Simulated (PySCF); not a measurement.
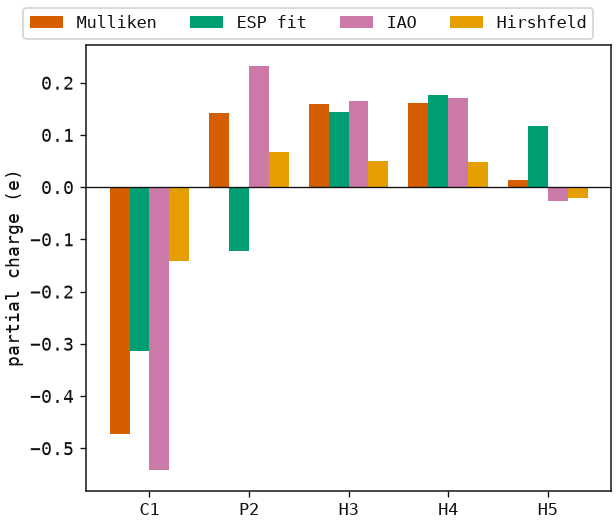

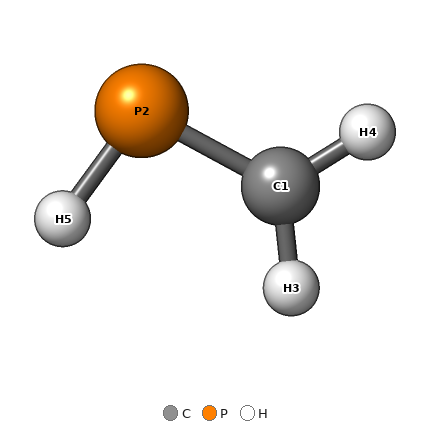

Atomic charges of CH₃P (phosphethene), SMILES C=P by 4 schemes, PBE0/pcSseg-1 with PySCF, at a GFN2-xTB geometry (no frequency check).

### Which atom is the most negative in each scheme?

Mulliken: C1 (−0.47 e); ESP fit: C1 (−0.31 e); IAO: C1 (−0.54 e); Hirshfeld: C1 (−0.14 e).

### Which scheme gives the smallest charges overall?

Hirshfeld: mean absolute charge Hirshfeld 0.07, ESP fit 0.17, Mulliken 0.19, IAO 0.23 e.

Note: the tight-binding geometry is rougher than a DFT one and adds to the error.

Timing: the PBE0/pcSseg-1 NMR shielding run behind this (5 atoms in its input) took 2 s of wall time on one thread of Arm Neoverse V2, with a peak memory of 0.27 GiB. The host was shared, so the time is rough.
